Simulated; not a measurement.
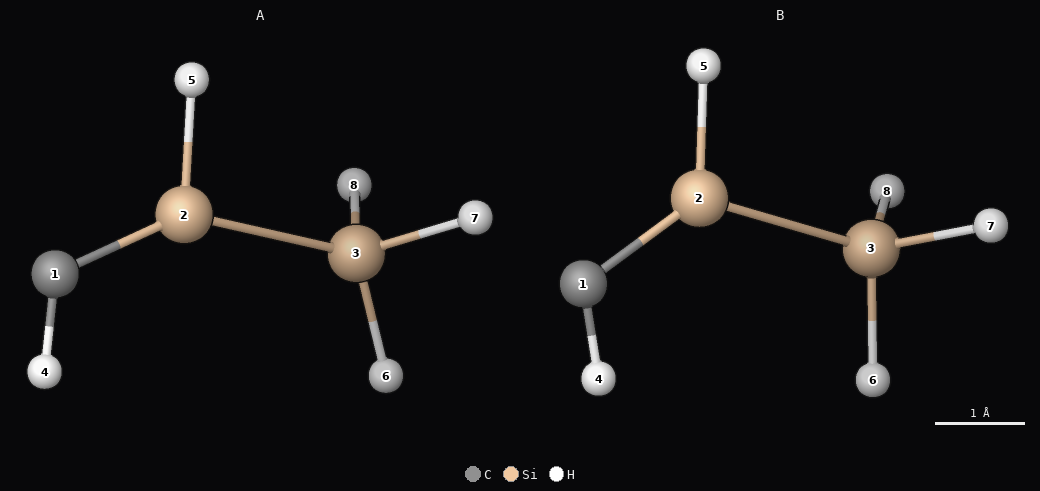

Two geometries of CH5Si2 (charge −1), drawn at one scale. One is the start of a relaxation, the other its converged end. A ball-and-stick model, seen at a tilt.

The calculation used RKS PBE0-D4/def2-SVP. (no spin polarisation; force threshold 0.015 eV/Å; at most 40 steps)

**Which of the two is the end point?**

Structure B is the relaxed one. The run was meant to prepare an end point of a later path (torsion) calculation, from a guessed geometry; whether the relaxed structure still is that end point isn't judged here. H4 moves most after the best rigid fit: 0.43 Å. By element the largest moves are H 0.43 Å, Si 0.20 Å, C 0.15 Å. Some distances before and after: Si2–Si3 2.284 → 2.360 Å, Si2–H5 1.534 → 1.510 Å, Si3–H7 1.502 → 1.518 Å, C1–Si2 1.737 → 1.729 Å. Among the angles between lasting bonds that change: C1–Si2–Si3 146.0° → 131.8°, Si2–Si3–H6 121.9° → 110.2°, C1–Si2–H5 112.1° → 121.5°. The energy falls by 0.182 eV in 5 accepted moves (6 points after the start). The largest force component goes from 1.2 to 0.0056 eV/Å. The line search rejected the trial step at point 4 of the run, counted from 0.

Limits of the set-up: the basis has no diffuse functions, which an anion needs.

The PBE0-D4/def2-SVP relaxation behind this (8 atoms in its input) took 18 s of wall time on one thread of Arm Neoverse V1, with a peak memory of 0.14 GiB. The command was `dft run input.yaml --threads 1 --pin off --max-ram 2048MiB --backend cpu --events-out ev --progress --plain --runs-dir out`. The host was shared, so the time is rough. The program was a development build.
